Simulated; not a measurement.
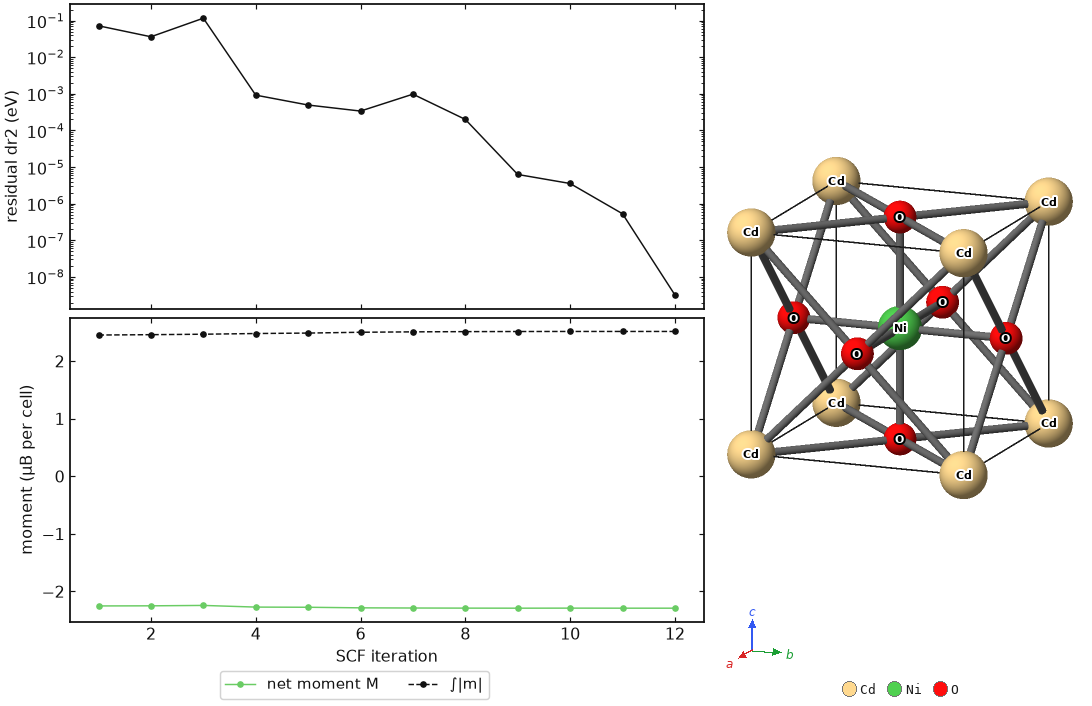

Beside the plot: the structure in its conventional cell.

The plot shows the SCF iterations of a calculation: density residual dr2, magnetic moments. The run starts from the density of an earlier run. dr2 is the charge part; the magnetisation has a residual of its own.

System: CdNiO₃ (Pm-3m, 10 atoms in the cell).
Method: DFT, PAW plane waves, r2SCAN; cutoff 500 eV, 6×6×6 k-mesh, Fermi–Dirac smearing of 0.1 eV, collinear spins.

### Was self-consistency reached?

Converged, in 12 iterations. The residual falls unevenly and jumps up by a factor of two or more twice on the way down. From the first spectrum the program read the system as a metal and chose the Kerker preconditioner.

### What happens to the magnetisation?

The net moment stays near −2.3 μB per cell. ∫|m| ends at 2.5 μB.

Timing: the run behind this (10 atoms in its input) took 31 s of wall time on 2 threads (processor not recorded). The program was a development build.
